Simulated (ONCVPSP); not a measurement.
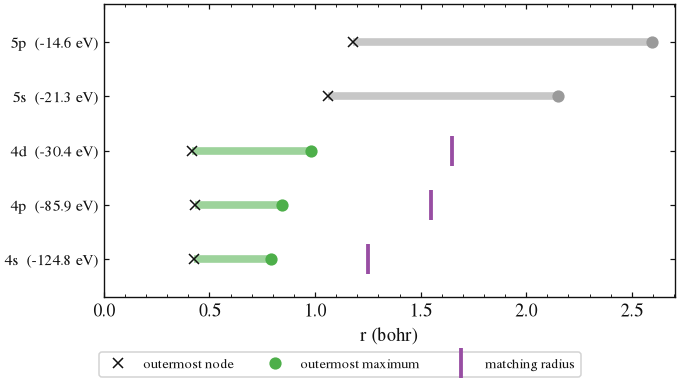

Figure 1. Outer shells of the all-electron reference atom: each bar runs from the outermost node (or the nucleus) to the outermost maximum of u(r); the tick is the radius chosen for the pseudo-wave. Shells without a tick have no pseudo-wave of their own. Levels, nodes and maxima are from ld1.x, scalar-relativistic.

- Radii against the shells: 4s: 1.25 bohr, outside the maximum; 4p: 1.55 bohr, outside the maximum; 4d: 1.65 bohr, outside the maximum.

## Pseudopotential generation for Cd

- system: cadmium (Cd, Z = 48), core [Ar] 3d10, reference valence 4s2 4p6 4d10 (an ion of charge +2), valence charge 20.
- method: ONCV potential, PBE, scalar-relativistic, made with ONCVPSP 4.0.1

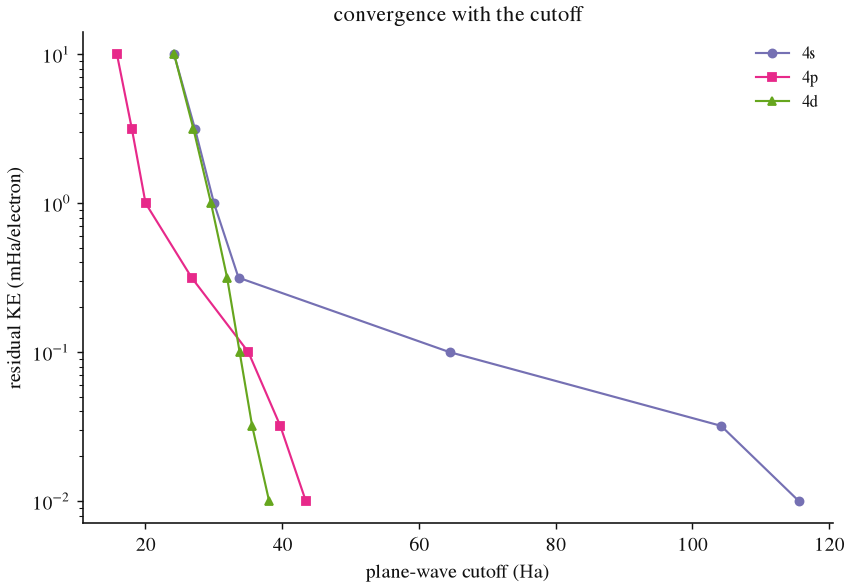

Figure 2. Residual kinetic energy of the pseudo-waves (the first of each channel, and further valence shells) beyond the plane-wave cutoff, as the generator prints it.

- Cutoffs for the occupied states: 30 Ha for 1 mHa and 64 Ha for 0.1 mHa per electron. The first is set by 4s.
- Cutoffs for 1 mHa per electron: 4s: 30 Ha; 4d: 30 Ha; 4p: 20 Ha. The potential isn't sound: its ghost test gives GHOST(-) flagged for p at -250.6 eV; no localised positive-energy state flagged.

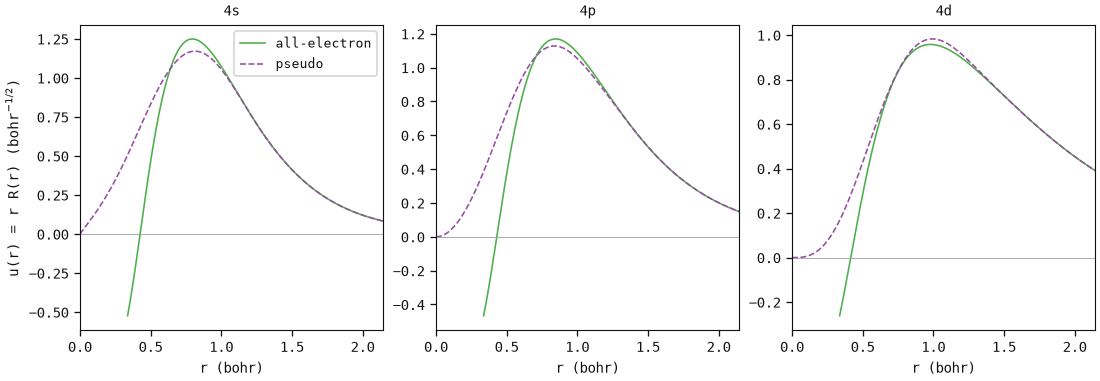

Figure 3. Pseudo-waves (dashed) against the all-electron radial functions (solid). The innermost oscillations of some all-electron curves aren't drawn. Reference configuration 4s2 4p6 4d10.

- Matching radii: 4s at 1.25 bohr; 4p at 1.55 bohr; 4d at 1.65 bohr. The curves merge smoothly, so the plot gives these only roughly.
- Nodes of the pseudo-waves: 4s has no node; 4p has no node; 4d has no node.
- Cutoffs needed: 30 Ha (loose) and 64 Ha (tight), as the cutoffs at which the residual kinetic energy of the hardest occupied pseudo-wave falls to 1 and 0.1 mHa per electron.

Input and output of the run follow.

Input:
```
# ATOM AND REFERENCE CONFIGURATION
# atsym  z   nc   nv     iexc    psfile
  Cd 48.00    6    3        4      upf
#
#   n    l    f
    1    0    2.00
    2    0    2.00
    2    1    6.00
    3    0    2.00
    3    1    6.00
    3    2   10.00
    4    0    2.00
    4    1    6.00
    4    2   10.00
#
# PSEUDOPOTENTIAL AND OPTIMIZATION
# lmax
    2
#
#   l,   rc,      ep,       ncon, nbas, qcut
    0    1.25    0.00    4    8    8.20
    1    1.55    0.00    4    7   10.80
    2    1.65    0.00    4    9    8.80
#
# LOCAL POTENTIAL
# lloc, lpopt,  rc(5),   dvloc0
    4    4    1.15    0.00
#
# VANDERBILT-KLEINMAN-BYLANDER PROJECTORs
# l, nproj, debl
    0    2    3.40
    1    3    3.10
    2    3    1.30
#
# MODEL CORE CHARGE
# icmod, fcfact, rcfact
    3    5.25    1.20
#
# LOG DERIVATIVE ANALYSIS
# epsh1, epsh2, depsh
   -6.00    5.00    0.04
#
# OUTPUT GRID
# rlmax, drl
    6.00    0.01
#
# TEST CONFIGURATIONS
# ncnf
    4
# nvcnf
#   n    l    f
    4
    4    0    2.00
    4    1    6.00
    4    2   10.00
    5    0    2.00
#
    4
    4    0    2.00
    4    1    6.00
    4    2   10.00
    5    0    1.00
#
    3
    4    0    2.00
    4    1    6.00
    4    2    9.00
#
    4
    4    0    2.00
    4    1    6.00
    4    2   10.00
    5    0    1.50
#
```

Command:
```bash
oncvpsp.x < Cd.dat > Cd.out
```

The program's output (extracts):
```
ONCVPSP  (Optimized Norm-Conservinng Vanderbilt PSeudopotential)
scalar-relativistic version 4.0.1

#   n    l    f        energy (Ha)
    1    0    2.00    -9.7550171E+02
    2    0    2.00    -1.4540966E+02
    2    1    6.00    -1.3054335E+02
    3    0    2.00    -2.7663695E+01
    3    1    6.00    -2.2787069E+01
    3    2   10.00    -1.5156058E+01
    4    0    2.00    -4.5872515E+00
    4    1    6.00    -3.1567558E+00
    4    2   10.00    -1.1187810E+00

Reference configufation results
  iterations    20
  all-electron total energy (Ha)   -5.59368366D+03

Begin loop to  construct optimized pseudo wave functions
and semi-local pseudopoentials for all angular momenta

WARNING wellstate: negative energy specified for n= 5 l=  0
WARNING scattering state with energy  0.25000000
WARNING will be used for the first projector

   Wellstate for l =  0  n =  6
     eigenvalue =   0.2500
     asymptotic potential =   0.7500
     half-point radius =  3.3614

Calculating optimized projector #   1

 for l=   0

    Fraction of norm inside rc  0.891020
    Optimizing pswf for qcut=   8.20 a_B^-1,  ecut=  33.59 Ha
    Residual kinetic energy error=  2.63D-04 Ha

    Energy error per electron        Cutoff
         Ha          eV             Ha
         0.01000     0.27211       24.18
         0.00100     0.02721       30.03
         0.00010     0.00272       64.47
         0.00001     0.00027      115.56

Calculating optimized projector #   2

 for l=   0

    Fraction of norm inside rc  0.028635
    Optimizing pswf for qcut=   8.20 a_B^-1,  ecut=  33.59 Ha
    Residual kinetic energy error=  1.13D-04 Ha

    Energy error per electron        Cutoff
         Ha          eV             Ha
         0.01000     0.27211       18.90
         0.00100     0.02721       27.44
         0.00010     0.00272       34.43
         0.00001     0.00027       84.34

WARNING wellstate: negative energy specified for n= 5 l=  1
WARNING scattering state with energy  0.25000000
WARNING will be used for the first projector

   Wellstate for l =  1  n =  6
     eigenvalue =   0.2500
     asymptotic potential =   0.7500
     half-point radius =  4.3387

   Wellstate for l =  1  n =  7
     eigenvalue =   3.3500
     asymptotic potential =   3.8500
     half-point radius =  2.9746

Calculating optimized projector #   1

 for l=   1

    Fraction of norm inside rc  0.941848
    Optimizing pswf for qcut=  10.80 a_B^-1,  ecut=  58.32 Ha
    Residual kinetic energy error=  5.07D-08 Ha

    Energy error per electron        Cutoff
         Ha          eV             Ha
         0.01000     0.27211       15.84
         0.00100     0.02721       20.02
         0.00010     0.00272       35.06
         0.00001     0.00027       43.46

Calculating optimized projector #   2

 for l=   1

    Fraction of norm inside rc  0.046759
    Optimizing pswf for qcut=  10.80 a_B^-1,  ecut=  58.32 Ha
    Residual kinetic energy error=  1.89D-08 Ha

    Energy error per electron        Cutoff
         Ha          eV             Ha
         0.01000     0.27211       12.39
         0.00100     0.02721       16.86
         0.00010     0.00272       32.91
         0.00001     0.00027       42.80

Calculating optimized projector #   3

 for l=   1

    Fraction of norm inside rc  0.067465
    Optimizing pswf for qcut=  10.80 a_B^-1,  ecut=  58.32 Ha
    Residual kinetic energy error=  1.93D-07 Ha

    Energy error per electron        Cutoff
         Ha          eV             Ha
         0.01000     0.27211       14.48
         0.00100     0.02721       25.21
         0.00010     0.00272       40.95
         0.00001     0.00027       48.69

   Wellstate for l =  2  n =  5
     eigenvalue =   0.1812
     asymptotic potential =   0.6812
     half-point radius =  2.9266

   Wellstate for l =  2  n =  6
     eigenvalue =   1.4812
     asymptotic potential =   1.9812
     half-point radius =  3.3421

Calculating optimized projector #   1

 for l=   2

    Fraction of norm inside rc  0.803159
    Optimizing pswf for qcut=   8.81 a_B^-1,  ecut=  38.77 Ha
    Residual kinetic energy error=  4.71D-06 Ha

    Energy error per electron        Cutoff
         Ha          eV             Ha
         0.01000     0.27211       24.20
         0.00100     0.02721       29.59
         0.00010     0.00272       33.78
         0.00001     0.00027       38.09

Calculating optimized projector #   2

 for l=   2

    Fraction of norm inside rc  0.092763
    Optimizing pswf for qcut=   8.81 a_B^-1,  ecut=  38.77 Ha
    Residual kinetic energy error=  3.27D-06 Ha

    Energy error per electron        Cutoff
         Ha          eV             Ha
         0.01000     0.27211       21.50
         0.00100     0.02721       28.00
         0.00010     0.00272       32.98
         0.00001     0.00027       37.19

Calculating optimized projector #   3

 for l=   2

    Fraction of norm inside rc  0.072084
    Optimizing pswf for qcut=   8.81 a_B^-1,  ecut=  38.77 Ha
    Residual kinetic energy error=  8.64D-06 Ha

    Energy error per electron        Cutoff
         Ha          eV             Ha
         0.01000     0.27211       22.52
         0.00100     0.02721       29.21
         0.00010     0.00272       34.33
         0.00001     0.00027       38.73

Construct Vanderbilt / Kleinmman-Bylander projectors

B matrix Hermiticity error, ll=   0
   1   2   -5.9548E-04

  Orthonormal projector coefficients  1.2807E+01  1.8516E+00

B matrix Hermiticity error, ll=   1
   1   2   -3.6174E-04
   1   3    7.0642E-04
   2   3    1.2077E-04

  Orthonormal projector coefficients -3.3967E+01  3.4802E+00  5.4365E-01

B matrix Hermiticity error, ll=   2
   1   2    1.5635E-04
   1   3   -2.6632E-04
   2   3    6.6491E-05

  Orthonormal projector coefficients -9.8666E+00 -1.1006E+00 -3.9711E-01

Model core correction analysis
  based on d2Exc/dn_idn_j

d2excae - all-electron derivatives

   -3.438095D-02   -3.085392D-02   -2.094017D-02
   -3.085406D-02   -2.888060D-02   -2.142879D-02
   -2.094037D-02   -2.142887D-02   -2.079890D-02

d2excps - pseudofunction derivatives with no core correction

   -4.026227D-02   -3.484511D-02   -2.201227D-02
   -3.484574D-02   -3.202779D-02   -2.262076D-02
   -2.201261D-02   -2.262087D-02   -2.192472D-02

rms 2nd derivative error    3.032531E-03

rmatch, rhocmatch    0.5846   30.8614

Teter function model core charge with specified parameters

d2excps - pseudofunction derivatives with core correction

   -3.305979D-02   -3.058746D-02   -2.095632D-02
   -3.058756D-02   -2.915518D-02   -2.182668D-02
   -2.095647D-02   -2.182674D-02   -2.172998D-02

rms 2nd derivative error    5.913178E-04

Pseudoatom total energy -166.657813

Diagnostic tests using Vanderbilt-Kleinman-Bylander pseudopotentials
  1 or more projectors used as specified by nproj input data

   l    rcore       rmatch      e in        delta e   norm test  slope test

   0   1.2571267   1.2952958  -4.5872515   0.0000041   1.0002000   1.0002040
   0   1.2571267   1.2952958   0.2500000   0.0001113   1.0005867   1.0005867

   1   1.5592163   1.6065575  -3.1567558   0.0008281   0.9993645   0.9995877
   1   1.5592163   1.6065575   0.2500000   0.0000519   1.0003075   1.0003075
   1   1.5592163   1.6065575   3.3500000   0.0005609   1.0005536   1.0005536

   2   1.6553360   1.7055956  -1.1187810  -0.0000239   1.0001244   1.0001179
   2   1.6553360   1.7055956   0.1812190  -0.0000049   1.0002928   1.0002928
   2   1.6553360   1.7055956   1.4812190  -0.0000139   1.0003510   1.0003510

 Testing for bound ghosts
   n   l    E NL Schr. Eq   E Basis Diag.   E Cutoff

   1   0       -4.587247       -4.587244    166.87

       1                       -9.209298    125.28  WARNING - GHOST(-)
   2   1       -3.155928       -3.155927    125.28

   3   2       -1.118805       -1.118560    202.49

 Testing for highly-localized positive-energy ghosts
       l    <radius>/rc     E Basis Diag.   E Cutoff

Test configuration 0

   n   l     f        eae           eps        diff
   1   0  2.0000 -975.50170953
   2   0  2.0000 -145.40966469
   2   1  6.0000 -130.54335276
   3   0  2.0000  -27.66369488
   3   1  6.0000  -22.78706887
   3   2 10.0000  -15.15605816
   4   0  2.0000   -4.58725149   -4.58724740    4.08D-06
   4   1  6.0000   -3.15675576   -3.15592770    8.28D-04
   4   2 10.0000   -1.11878103   -1.11880494   -2.39D-05

    Total energies and differences
      AE_ref= -5.59368366D+03  AE_tst= -5.59368366D+03  dif=  0.00D+00
      PS_ref= -1.66657813D+02  PS_tst= -1.66657813D+02  dif= -1.31D-12
      PSP excitation error=  1.31D-12

Test configuration 1

   n   l     f        eae           eps        diff
   1   0  2.0000 -974.80415051
   2   0  2.0000 -144.72073712
   2   1  6.0000 -129.85395751
   3   0  2.0000  -26.97288408
   3   1  6.0000  -22.09627933
   3   2 10.0000  -14.46589821
   4   0  2.0000   -3.89241777   -3.89106028    1.36D-03
   4   1  6.0000   -2.46100938   -2.45963447    1.37D-03
   4   2 10.0000   -0.43118281   -0.43116747    1.53D-05
   5   0  2.0000   -0.20799133   -0.20796184    2.95D-05

    Total energies and differences
      AE_ref= -5.59368366D+03  AE_tst= -5.59465379D+03  dif= -9.70D-01
      PS_ref= -1.66657813D+02  PS_tst= -1.67628031D+02  dif= -9.70D-01
      PSP excitation error=  8.62D-05

Test configuration 2

   n   l     f        eae           eps        diff
   1   0  2.0000 -975.12921192
   2   0  2.0000 -145.04234602
   2   1  6.0000 -130.17575104
   3   0  2.0000  -27.29540877
   3   1  6.0000  -22.41879549
   3   2 10.0000  -14.78814194
   4   0  2.0000   -4.21716031   -4.21630982    8.50D-04
   4   1  6.0000   -2.78634523   -2.78515376    1.19D-03
   4   2 10.0000   -0.75373988   -0.75372177    1.81D-05
   5   0  1.0000   -0.47988107   -0.47982961    5.15D-05

    Total energies and differences
      AE_ref= -5.59368366D+03  AE_tst= -5.59431303D+03  dif= -6.29D-01
      PS_ref= -1.66657813D+02  PS_tst= -1.67287248D+02  dif= -6.29D-01
      PSP excitation error=  6.66D-05

Test configuration 3

   n   l     f        eae           eps        diff
   1   0  2.0000 -976.13628752
   2   0  2.0000 -146.04998470
   2   1  6.0000 -131.18339151
   3   0  2.0000  -28.29800250
   3   1  6.0000  -23.42139061
   3   2 10.0000  -15.79142292
   4   0  2.0000   -5.19779048   -5.19682113    9.69D-04
   4   1  6.0000   -3.75834972   -3.75721003    1.14D-03
   4   2  9.0000   -1.68395636   -1.68334077    6.16D-04

    Total energies and differences
      AE_ref= -5.59368366D+03  AE_tst= -5.59228686D+03  dif=  1.40D+00
      PS_ref= -1.66657813D+02  PS_tst= -1.65261060D+02  dif=  1.40D+00
      PSP excitation error=  4.95D-05

Test configuration 4

   n   l     f        eae           eps        diff
   1   0  2.0000 -974.95998075
   2   0  2.0000 -144.87506782
   2   1  6.0000 -130.00836775
   3   0  2.0000  -27.12765159
   3   1  6.0000  -22.25104312
   3   2 10.0000  -14.62053875
   4   0  2.0000   -4.04829057   -4.04714577    1.14D-03
   4   1  6.0000   -2.61719060   -2.61588755    1.30D-03
   4   2 10.0000   -0.58627949   -0.58625927    2.02D-05
   5   0  1.5000   -0.33928032   -0.33923604    4.43D-05

    Total energies and differences
      AE_ref= -5.59368366D+03  AE_tst= -5.59451743D+03  dif= -8.34D-01
      PS_ref= -1.66657813D+02  PS_tst= -1.67491661D+02  dif= -8.34D-01
      PSP excitation error=  7.88D-05
```

Summary:

- outcome: generated, with a ghost state
- cutoffs needed: 30 Ha and 64 Ha (the cutoffs at which the residual kinetic energy of the hardest occupied pseudo-wave falls to 1 and 0.1 mHa per electron)
- ghost test: GHOST(-) flagged for p at -250.6 eV; no localised positive-energy state flagged
- largest excitation error: +2.3 meV (all-electron minus pseudo) for 4s2 4p6 4d10 5s2, out of 4 test configurations
- rms error of d²Exc/dni dnj: 3.03 mHa without and 0.59 mHa with the model core
- range over which the phases arctan(r R′/R) at the test radius agree within 0.05 rad (a looser test near the poles than one of phase shifts): s: over the whole range computed; p: over the whole range computed; d: over the whole range computed; f: not judged, local potential alone
- hardware: 1 CPU thread, shared host
- wall time: 3.7 s

Notes:

The potential has a bound ghost state, so it can't be used as it stands. Warnings of the program, in the generation or the tests: wellstate: negative energy specified for n= 5 l= 0; wellstate: negative energy specified for n= 5 l= 1.
